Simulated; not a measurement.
SiH$_{5}$OF: molecular dynamics (part 1 of 5)

SiH$_{5}$OF, computed with RKS PBE-D4/def2-TZVP.

It belongs to a series of runs on one base structure; here: dynamics from the highest image of the converged band.

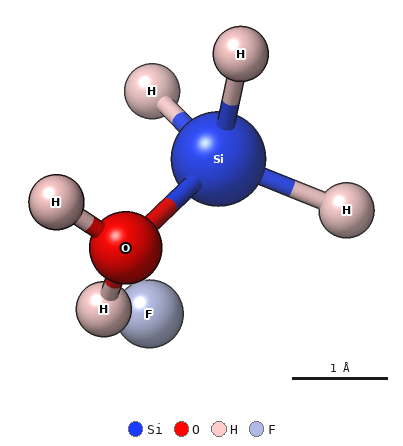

*The structure as given in the input (ball-and-stick view, seen at a tilt).*

## Key numbers

```json
{"quantity": "outcome", "value": "finished"}
{"quantity": "mean temperature over the second half", "value": "1025 K"}
{"quantity": "trajectory", "value": "200 steps, 100 fs"}
{"quantity": "ensemble", "value": "nve"}
{"quantity": "temperature in the input", "value": "300.0 K"}
{"quantity": "time step", "value": "0.5 fs"}
{"quantity": "potential energy (last step)", "value": "−12717.5721 eV"}
{"quantity": "mean-field energy (last step)", "value": "−12717.4949 eV"}
{"quantity": "largest force (length of the vector) (last step)", "value": "1.779 eV/Å"}
{"quantity": "hardware", "value": "4 threads of Arm Neoverse V1, 24 GiB of memory available, shared host"}
{"quantity": "wall time", "value": "2.5 min (CPU time 9.2 min)"}
{"quantity": "peak memory", "value": "0.2 GiB"}
```

## Remarks

So short a trajectory is not equilibrated.

## Input
```yaml
crystal:
  periodic: [false, false, false]
  atoms:
    - { symbol: Si, position_ang: [0.083726, -0.128118, -0.00883] }
    - { symbol: O, position_ang: [0.061272, -0.112154, 1.862713] }
    - { symbol: H, position_ang: [-0.819662, -0.095992, 2.275674] }
    - { symbol: H, position_ang: [1.364736, 0.340018, -0.598338] }
    - { symbol: H, position_ang: [-0.788055, 1.11089, -0.038231] }
    - { symbol: H, position_ang: [-0.7586, -1.108412, -0.753479] }
    - { symbol: F, position_ang: [1.045427, -1.695052, 0.697484] }
    - { symbol: H, position_ang: [0.552056, -1.096782, 1.739906] }
basis:
  gaussian: { orbitals: def2-TZVP }
hamiltonian:
  xc: pbe
  dispersion: d4
md:
  timestep: 0.5
  n_steps: 200
  ensemble: nve
  temperature: 300.0
  initial_velocities: maxwell_boltzmann
  seed: 5080
```

Launched with:
```bash
dft run input.yaml --threads 4 --pin off --max-ram 5120MiB --backend cpu --events-out ev --progress --plain --runs-dir out
```

## Output
```
Engine: dft, aarch64-unknown-linux-gnu
Functional definition: PBE
  parameter kappa = 0.804
  parameter beta = 0.06672455060314922
  exchange = pbe_x(kappa = kappa, mu = beta*pi^2/3)
  correlation = pbe_c(beta = beta)
779 factors; their error is unknown
mean field evaluation 1: about -12711.1526 eV, gradient 6.0e1 eV
mean field evaluation 2: about -12695.8344 eV, gradient 1.1e2 eV
mean field evaluation 4: about -12716.6334 eV, gradient 4.2e0 eV
mean field evaluation 8: about -12716.6521 eV, gradient 2.8e-1 eV
mean field -12716.65214345 eV, -467.3283466152 hartree, gradient 6.3e-5 eV, S^2 0.000000; 0 other end points of the search recorded, 0 dependent functions left out
the calculation of the forces begins
reference -12716.65217781 eV, -467.3283478779 hartree; 18, 18 occupied and 111, 111 virtual orbitals, 779 factors
md step     0: t =     0.00 fs  T =   300.0 K  F+E_penalty+E_count = -12716.75366966 eV  E_kin = 0.232668 eV  conserved = -12716.52100166 eV  (25 SCF iters)
these checks for a lower state are left out or cut short: starts, cluster_reference, orbital_swaps, neighbouring_geometries, increment
779 factors; their error is unknown
mean field evaluation 16: about -12716.6598 eV, gradient 9.0e-1 eV
mean field -12716.64843041 eV, -467.3282101637 hartree, gradient 1.9e-5 eV, S^2 0.000000; 0 other end points of the search recorded, 0 dependent functions left out
the calculation of the forces begins
reference -12716.64846481 eV, -467.3282114278 hartree; 18, 18 occupied and 111, 111 virtual orbitals, 779 factors
md step     1: t =     0.50 fs  T =   295.3 K  F+E_penalty+E_count = -12716.74997441 eV  E_kin = 0.229024 eV  conserved = -12716.52095072 eV  (31 SCF iters)
[... from here on the SCF iterations and repeated set-up lines of each step are left out, up to the last step ...]
md step     2: t =     1.00 fs  T =   282.0 K  F+E_penalty+E_count = -12716.73956467 eV  E_kin = 0.218724 eV  conserved = -12716.52084060 eV  (31 SCF iters)
md step     3: t =     1.50 fs  T =   262.3 K  F+E_penalty+E_count = -12716.72412735 eV  E_kin = 0.203425 eV  conserved = -12716.52070280 eV  (31 SCF iters)
md step     4: t =     2.00 fs  T =   238.8 K  F+E_penalty+E_count = -12716.70580408 eV  E_kin = 0.185235 eV  conserved = -12716.52056916 eV  (31 SCF iters)
md step     5: t =     2.50 fs  T =   214.3 K  F+E_penalty+E_count = -12716.68668875 eV  E_kin = 0.166225 eV  conserved = -12716.52046364 eV  (31 SCF iters)
md step     6: t =     3.00 fs  T =   190.9 K  F+E_penalty+E_count = -12716.66844659 eV  E_kin = 0.148049 eV  conserved = -12716.52039751 eV  (31 SCF iters)
md step     7: t =     3.50 fs  T =   169.9 K  F+E_penalty+E_count = -12716.65212839 eV  E_kin = 0.131759 eV  conserved = -12716.52036955 eV  (31 SCF iters)
md step     8: t =     4.00 fs  T =   151.9 K  F+E_penalty+E_count = -12716.63818878 eV  E_kin = 0.117821 eV  conserved = -12716.52036785 eV  (31 SCF iters)
md step     9: t =     4.50 fs  T =   137.1 K  F+E_penalty+E_count = -12716.62666996 eV  E_kin = 0.106294 eV  conserved = -12716.52037593 eV  (31 SCF iters)
md step    10: t =     5.00 fs  T =   125.2 K  F+E_penalty+E_count = -12716.61745694 eV  E_kin = 0.097076 eV  conserved = -12716.52038063 eV  (31 SCF iters)
md step    11: t =     5.50 fs  T =   116.2 K  F+E_penalty+E_count = -12716.61047847 eV  E_kin = 0.090099 eV  conserved = -12716.52037994 eV  (31 SCF iters)
md step    12: t =     6.00 fs  T =   110.1 K  F+E_penalty+E_count = -12716.60573662 eV  E_kin = 0.085351 eV  conserved = -12716.52038533 eV  (31 SCF iters)
md step    13: t =     6.50 fs  T =   106.7 K  F+E_penalty+E_count = -12716.60313307 eV  E_kin = 0.082718 eV  conserved = -12716.52041504 eV  (31 SCF iters)
md step    14: t =     7.00 fs  T =   105.4 K  F+E_penalty+E_count = -12716.60219787 eV  E_kin = 0.081718 eV  conserved = -12716.52048013 eV  (30 SCF iters)
md step    15: t =     7.50 fs  T =   104.9 K  F+E_penalty+E_count = -12716.60193231 eV  E_kin = 0.081360 eV  conserved = -12716.52057195 eV  (30 SCF iters)
md step    16: t =     8.00 fs  T =   103.5 K  F+E_penalty+E_count = -12716.60095013 eV  E_kin = 0.080289 eV  conserved = -12716.52066111 eV  (47 SCF iters)
md step    17: t =     8.50 fs  T =    99.6 K  F+E_penalty+E_count = -12716.59793012 eV  E_kin = 0.077220 eV  conserved = -12716.52070980 eV  (31 SCF iters)
md step    18: t =     9.00 fs  T =    92.2 K  F+E_penalty+E_count = -12716.59219254 eV  E_kin = 0.071503 eV  conserved = -12716.52068984 eV  (31 SCF iters)
md step    19: t =     9.50 fs  T =    81.9 K  F+E_penalty+E_count = -12716.58412597 eV  E_kin = 0.063530 eV  conserved = -12716.52059614 eV  (31 SCF iters)
md step    20: t =    10.00 fs  T =    70.7 K  F+E_penalty+E_count = -12716.57525831 eV  E_kin = 0.054809 eV  conserved = -12716.52044973 eV  (31 SCF iters)
md step    21: t =    10.50 fs  T =    61.4 K  F+E_penalty+E_count = -12716.56792255 eV  E_kin = 0.047631 eV  conserved = -12716.52029146 eV  (31 SCF iters)
md step    22: t =    11.00 fs  T =    57.3 K  F+E_penalty+E_count = -12716.56461708 eV  E_kin = 0.044448 eV  conserved = -12716.52016901 eV  (32 SCF iters)
md step    23: t =    11.50 fs  T =    60.8 K  F+E_penalty+E_count = -12716.56726233 eV  E_kin = 0.047140 eV  conserved = -12716.52012192 eV  (32 SCF iters)
md step    24: t =    12.00 fs  T =    72.8 K  F+E_penalty+E_count = -12716.57659025 eV  E_kin = 0.056422 eV  conserved = -12716.52016815 eV  (31 SCF iters)
md step    25: t =    12.50 fs  T =    92.3 K  F+E_penalty+E_count = -12716.59187231 eV  E_kin = 0.071575 eV  conserved = -12716.52029701 eV  (31 SCF iters)
md step    26: t =    13.00 fs  T =   116.8 K  F+E_penalty+E_count = -12716.61108879 eV  E_kin = 0.090616 eV  conserved = -12716.52047244 eV  (31 SCF iters)
md step    27: t =    13.50 fs  T =   142.9 K  F+E_penalty+E_count = -12716.63148838 eV  E_kin = 0.110843 eV  conserved = -12716.52064573 eV  (31 SCF iters)
md step    28: t =    14.00 fs  T =   167.1 K  F+E_penalty+E_count = -12716.65034056 eV  E_kin = 0.129567 eV  conserved = -12716.52077344 eV  (31 SCF iters)
md step    29: t =    14.50 fs  T =   186.7 K  F+E_penalty+E_count = -12716.66560409 eV  E_kin = 0.144771 eV  conserved = -12716.52083347 eV  (31 SCF iters)
md step    30: t =    15.00 fs  T =   200.4 K  F+E_penalty+E_count = -12716.67626880 eV  E_kin = 0.155437 eV  conserved = -12716.52083171 eV  (31 SCF iters)
md step    31: t =    15.50 fs  T =   208.2 K  F+E_penalty+E_count = -12716.68227568 eV  E_kin = 0.161482 eV  conserved = -12716.52079415 eV  (31 SCF iters)
md step    32: t =    16.00 fs  T =   210.7 K  F+E_penalty+E_count = -12716.68412951 eV  E_kin = 0.163380 eV  conserved = -12716.52074983 eV  (31 SCF iters)
md step    33: t =    16.50 fs  T =   208.6 K  F+E_penalty+E_count = -12716.68246477 eV  E_kin = 0.161751 eV  conserved = -12716.52071381 eV  (31 SCF iters)
md step    34: t =    17.00 fs  T =   202.6 K  F+E_penalty+E_count = -12716.67781677 eV  E_kin = 0.157135 eV  conserved = -12716.52068209 eV  (31 SCF iters)
md step    35: t =    17.50 fs  T =   193.5 K  F+E_penalty+E_count = -12716.67067662 eV  E_kin = 0.150036 eV  conserved = -12716.52064026 eV  (31 SCF iters)
md step    36: t =    18.00 fs  T =   182.0 K  F+E_penalty+E_count = -12716.66170571 eV  E_kin = 0.141129 eV  conserved = -12716.52057702 eV  (31 SCF iters)
md step    37: t =    18.50 fs  T =   169.4 K  F+E_penalty+E_count = -12716.65190120 eV  E_kin = 0.131407 eV  conserved = -12716.52049423 eV  (31 SCF iters)
md step    38: t =    19.00 fs  T =   157.5 K  F+E_penalty+E_count = -12716.64256678 eV  E_kin = 0.122160 eV  conserved = -12716.52040668 eV  (31 SCF iters)
md step    39: t =    19.50 fs  T =   148.0 K  F+E_penalty+E_count = -12716.63508231 eV  E_kin = 0.114747 eV  conserved = -12716.52033566 eV  (31 SCF iters)
md step    40: t =    20.00 fs  T =   142.2 K  F+E_penalty+E_count = -12716.63056852 eV  E_kin = 0.110268 eV  conserved = -12716.52030081 eV  (31 SCF iters)
md step    41: t =    20.50 fs  T =   140.9 K  F+E_penalty+E_count = -12716.62957457 eV  E_kin = 0.109261 eV  conserved = -12716.52031386 eV  (31 SCF iters)
md step    42: t =    21.00 fs  T =   143.8 K  F+E_penalty+E_count = -12716.63189261 eV  E_kin = 0.111518 eV  conserved = -12716.52037487 eV  (31 SCF iters)
md step    43: t =    21.50 fs  T =   149.7 K  F+E_penalty+E_count = -12716.63655989 eV  E_kin = 0.116089 eV  conserved = -12716.52047136 eV  (31 SCF iters)
md step    44: t =    22.00 fs  T =   156.6 K  F+E_penalty+E_count = -12716.64206184 eV  E_kin = 0.121481 eV  conserved = -12716.52058037 eV  (31 SCF iters)
md step    45: t =    22.50 fs  T =   162.5 K  F+E_penalty+E_count = -12716.64670064 eV  E_kin = 0.126027 eV  conserved = -12716.52067379 eV  (30 SCF iters)
md step    46: t =    23.00 fs  T =   165.4 K  F+E_penalty+E_count = -12716.64904107 eV  E_kin = 0.128314 eV  conserved = -12716.52072666 eV  (31 SCF iters)
md step    47: t =    23.50 fs  T =   164.5 K  F+E_penalty+E_count = -12716.64830003 eV  E_kin = 0.127574 eV  conserved = -12716.52072588 eV  (30 SCF iters)
md step    48: t =    24.00 fs  T =   159.7 K  F+E_penalty+E_count = -12716.64454237 eV  E_kin = 0.123866 eV  conserved = -12716.52067588 eV  (31 SCF iters)
md step    49: t =    24.50 fs  T =   152.2 K  F+E_penalty+E_count = -12716.63860859 eV  E_kin = 0.118014 eV  conserved = -12716.52059495 eV  (31 SCF iters)
md step    50: t =    25.00 fs  T =   143.5 K  F+E_penalty+E_count = -12716.63182747 eV  E_kin = 0.111322 eV  conserved = -12716.52050515 eV  (31 SCF iters)
md step    51: t =    25.50 fs  T =   135.7 K  F+E_penalty+E_count = -12716.62567010 eV  E_kin = 0.105248 eV  conserved = -12716.52042178 eV  (31 SCF iters)
md step    52: t =    26.00 fs  T =   130.4 K  F+E_penalty+E_count = -12716.62150052 eV  E_kin = 0.101149 eV  conserved = -12716.52035151 eV  (31 SCF iters)
md step    53: t =    26.50 fs  T =   129.1 K  F+E_penalty+E_count = -12716.62046110 eV  E_kin = 0.100163 eV  conserved = -12716.52029767 eV  (31 SCF iters)
md step    54: t =    27.00 fs  T =   133.0 K  F+E_penalty+E_count = -12716.62341536 eV  E_kin = 0.103149 eV  conserved = -12716.52026644 eV  (31 SCF iters)
md step    55: t =    27.50 fs  T =   142.6 K  F+E_penalty+E_count = -12716.63085581 eV  E_kin = 0.110589 eV  conserved = -12716.52026714 eV  (31 SCF iters)
md step    56: t =    28.00 fs  T =   157.9 K  F+E_penalty+E_count = -12716.64276823 eV  E_kin = 0.122462 eV  conserved = -12716.52030666 eV  (31 SCF iters)
md step    57: t =    28.50 fs  T =   178.1 K  F+E_penalty+E_count = -12716.65852757 eV  E_kin = 0.138143 eV  conserved = -12716.52038437 eV  (31 SCF iters)
md step    58: t =    29.00 fs  T =   201.7 K  F+E_penalty+E_count = -12716.67690506 eV  E_kin = 0.156415 eV  conserved = -12716.52049007 eV  (31 SCF iters)
md step    59: t =    29.50 fs  T =   226.4 K  F+E_penalty+E_count = -12716.69621359 eV  E_kin = 0.175606 eV  conserved = -12716.52060772 eV  (31 SCF iters)
md step    60: t =    30.00 fs  T =   249.9 K  F+E_penalty+E_count = -12716.71455458 eV  E_kin = 0.193836 eV  conserved = -12716.52071882 eV  (31 SCF iters)
md step    61: t =    30.50 fs  T =   269.9 K  F+E_penalty+E_count = -12716.73011485 eV  E_kin = 0.209310 eV  conserved = -12716.52080481 eV  (31 SCF iters)
md step    62: t =    31.00 fs  T =   284.5 K  F+E_penalty+E_count = -12716.74147098 eV  E_kin = 0.220622 eV  conserved = -12716.52084899 eV  (31 SCF iters)
md step    63: t =    31.50 fs  T =   292.7 K  F+E_penalty+E_count = -12716.74786526 eV  E_kin = 0.227026 eV  conserved = -12716.52083954 eV  (31 SCF iters)
md step    64: t =    32.00 fs  T =   294.8 K  F+E_penalty+E_count = -12716.74939978 eV  E_kin = 0.228626 eV  conserved = -12716.52077408 eV  (31 SCF iters)
md step    65: t =    32.50 fs  T =   291.9 K  F+E_penalty+E_count = -12716.74706960 eV  E_kin = 0.226404 eV  conserved = -12716.52066529 eV  (31 SCF iters)
md step    66: t =    33.00 fs  T =   286.3 K  F+E_penalty+E_count = -12716.74255773 eV  E_kin = 0.222017 eV  conserved = -12716.52054086 eV  (31 SCF iters)
md step    67: t =    33.50 fs  T =   280.3 K  F+E_penalty+E_count = -12716.73779641 eV  E_kin = 0.217361 eV  conserved = -12716.52043558 eV  (48 SCF iters)
md step    68: t =    34.00 fs  T =   276.0 K  F+E_penalty+E_count = -12716.73442713 eV  E_kin = 0.214051 eV  conserved = -12716.52037566 eV  (31 SCF iters)
md step    69: t =    34.50 fs  T =   274.7 K  F+E_penalty+E_count = -12716.73339182 eV  E_kin = 0.213025 eV  conserved = -12716.52036676 eV  (31 SCF iters)
md step    70: t =    35.00 fs  T =   276.5 K  F+E_penalty+E_count = -12716.73483990 eV  E_kin = 0.214446 eV  conserved = -12716.52039343 eV  (31 SCF iters)
md step    71: t =    35.50 fs  T =   281.0 K  F+E_penalty+E_count = -12716.73835928 eV  E_kin = 0.217928 eV  conserved = -12716.52043097 eV  (31 SCF iters)
md step    72: t =    36.00 fs  T =   287.4 K  F+E_penalty+E_count = -12716.74335383 eV  E_kin = 0.222893 eV  conserved = -12716.52046063 eV  (31 SCF iters)
md step    73: t =    36.50 fs  T =   295.1 K  F+E_penalty+E_count = -12716.74933819 eV  E_kin = 0.228860 eV  conserved = -12716.52047798 eV  (31 SCF iters)
md step    74: t =    37.00 fs  T =   303.7 K  F+E_penalty+E_count = -12716.75601811 eV  E_kin = 0.235527 eV  conserved = -12716.52049141 eV  (31 SCF iters)
md step    75: t =    37.50 fs  T =   312.9 K  F+E_penalty+E_count = -12716.76317445 eV  E_kin = 0.242661 eV  conserved = -12716.52051356 eV  (31 SCF iters)
md step    76: t =    38.00 fs  T =   322.2 K  F+E_penalty+E_count = -12716.77047156 eV  E_kin = 0.249918 eV  conserved = -12716.52055314 eV  (31 SCF iters)
md step    77: t =    38.50 fs  T =   331.0 K  F+E_penalty+E_count = -12716.77732490 eV  E_kin = 0.256716 eV  conserved = -12716.52060865 eV  (30 SCF iters)
md step    78: t =    39.00 fs  T =   338.2 K  F+E_penalty+E_count = -12716.78292390 eV  E_kin = 0.262257 eV  conserved = -12716.52066659 eV  (31 SCF iters)
md step    79: t =    39.50 fs  T =   342.6 K  F+E_penalty+E_count = -12716.78643836 eV  E_kin = 0.265734 eV  conserved = -12716.52070425 eV  (31 SCF iters)
md step    80: t =    40.00 fs  T =   343.8 K  F+E_penalty+E_count = -12716.78736629 eV  E_kin = 0.266669 eV  conserved = -12716.52069693 eV  (31 SCF iters)
md step    81: t =    40.50 fs  T =   342.1 K  F+E_penalty+E_count = -12716.78591203 eV  E_kin = 0.265284 eV  conserved = -12716.52062777 eV  (31 SCF iters)
md step    82: t =    41.00 fs  T =   338.8 K  F+E_penalty+E_count = -12716.78323377 eV  E_kin = 0.262735 eV  conserved = -12716.52049913 eV  (31 SCF iters)
md step    83: t =    41.50 fs  T =   336.6 K  F+E_penalty+E_count = -12716.78139000 eV  E_kin = 0.261051 eV  conserved = -12716.52033928 eV  (31 SCF iters)
md step    84: t =    42.00 fs  T =   338.7 K  F+E_penalty+E_count = -12716.78289207 eV  E_kin = 0.262694 eV  conserved = -12716.52019771 eV  (31 SCF iters)
md step    85: t =    42.50 fs  T =   347.9 K  F+E_penalty+E_count = -12716.78994167 eV  E_kin = 0.269815 eV  conserved = -12716.52012679 eV  (31 SCF iters)
md step    86: t =    43.00 fs  T =   365.5 K  F+E_penalty+E_count = -12716.80363262 eV  E_kin = 0.283475 eV  conserved = -12716.52015758 eV  (31 SCF iters)
md step    87: t =    43.50 fs  T =   390.9 K  F+E_penalty+E_count = -12716.82348305 eV  E_kin = 0.303200 eV  conserved = -12716.52028312 eV  (31 SCF iters, 3 dispersion substeps)
md step    88: t =    44.00 fs  T =   421.7 K  F+E_penalty+E_count = -12716.84754092 eV  E_kin = 0.327079 eV  conserved = -12716.52046206 eV  (31 SCF iters, 3 dispersion substeps)
md step    89: t =    44.50 fs  T =   454.3 K  F+E_penalty+E_count = -12716.87301214 eV  E_kin = 0.352373 eV  conserved = -12716.52063939 eV  (31 SCF iters, 3 dispersion substeps)
md step    90: t =    45.00 fs  T =   485.2 K  F+E_penalty+E_count = -12716.89710333 eV  E_kin = 0.376333 eV  conserved = -12716.52077052 eV  (31 SCF iters, 3 dispersion substeps)
md step    91: t =    45.50 fs  T =   511.7 K  F+E_penalty+E_count = -12716.91771526 eV  E_kin = 0.396880 eV  conserved = -12716.52083567 eV  (31 SCF iters, 3 dispersion substeps)
md step    92: t =    46.00 fs  T =   532.4 K  F+E_penalty+E_count = -12716.93376643 eV  E_kin = 0.412927 eV  conserved = -12716.52083905 eV  (31 SCF iters, 3 dispersion substeps)
md step    93: t =    46.50 fs  T =   547.1 K  F+E_penalty+E_count = -12716.94514124 eV  E_kin = 0.424341 eV  conserved = -12716.52080064 eV  (30 SCF iters, 3 dispersion substeps)
md step    94: t =    47.00 fs  T =   556.6 K  F+E_penalty+E_count = -12716.95239367 eV  E_kin = 0.431650 eV  conserved = -12716.52074405 eV  (31 SCF iters, 3 dispersion substeps)
md step    95: t =    47.50 fs  T =   561.8 K  F+E_penalty+E_count = -12716.95638243 eV  E_kin = 0.435694 eV  conserved = -12716.52068830 eV  (31 SCF iters, 3 dispersion substeps)
md step    96: t =    48.00 fs  T =   563.9 K  F+E_penalty+E_count = -12716.95797315 eV  E_kin = 0.437330 eV  conserved = -12716.52064317 eV  (31 SCF iters, 3 dispersion substeps)
md step    97: t =    48.50 fs  T =   563.8 K  F+E_penalty+E_count = -12716.95788493 eV  E_kin = 0.437277 eV  conserved = -12716.52060812 eV  (31 SCF iters, 3 dispersion substeps)
md step    98: t =    49.00 fs  T =   562.3 K  F+E_penalty+E_count = -12716.95669746 eV  E_kin = 0.436123 eV  conserved = -12716.52057466 eV  (31 SCF iters, 3 dispersion substeps)
md step    99: t =    49.50 fs  T =   560.2 K  F+E_penalty+E_count = -12716.95497750 eV  E_kin = 0.434445 eV  conserved = -12716.52053233 eV  (48 SCF iters, 3 dispersion substeps)
md step   100: t =    50.00 fs  T =   558.2 K  F+E_penalty+E_count = -12716.95343161 eV  E_kin = 0.432955 eV  conserved = -12716.52047663 eV  (31 SCF iters, 3 dispersion substeps)
md step   101: t =    50.50 fs  T =   557.7 K  F+E_penalty+E_count = -12716.95296485 eV  E_kin = 0.432550 eV  conserved = -12716.52041521 eV  (31 SCF iters, 3 dispersion substeps)
md step   102: t =    51.00 fs  T =   559.8 K  F+E_penalty+E_count = -12716.95455364 eV  E_kin = 0.434186 eV  conserved = -12716.52036762 eV  (31 SCF iters, 3 dispersion substeps)
md step   103: t =    51.50 fs  T =   565.5 K  F+E_penalty+E_count = -12716.95894092 eV  E_kin = 0.438584 eV  conserved = -12716.52035676 eV  (30 SCF iters, 3 dispersion substeps)
md step   104: t =    52.00 fs  T =   574.9 K  F+E_penalty+E_count = -12716.96628923 eV  E_kin = 0.445894 eV  conserved = -12716.52039530 eV  (31 SCF iters, 3 dispersion substeps)
md step   105: t =    52.50 fs  T =   587.3 K  F+E_penalty+E_count = -12716.97599342 eV  E_kin = 0.455516 eV  conserved = -12716.52047718 eV  (31 SCF iters, 3 dispersion substeps)
md step   106: t =    53.00 fs  T =   601.1 K  F+E_penalty+E_count = -12716.98678178 eV  E_kin = 0.466202 eV  conserved = -12716.52057948 eV  (30 SCF iters, 3 dispersion substeps)
md step   107: t =    53.50 fs  T =   614.3 K  F+E_penalty+E_count = -12716.99707194 eV  E_kin = 0.476398 eV  conserved = -12716.52067433 eV  (31 SCF iters, 3 dispersion substeps)
md step   108: t =    54.00 fs  T =   624.9 K  F+E_penalty+E_count = -12717.00541070 eV  E_kin = 0.484671 eV  conserved = -12716.52073953 eV  (31 SCF iters, 3 dispersion substeps)
md step   109: t =    54.50 fs  T =   631.9 K  F+E_penalty+E_count = -12717.01082542 eV  E_kin = 0.490061 eV  conserved = -12716.52076420 eV  (31 SCF iters, 3 dispersion substeps)
```
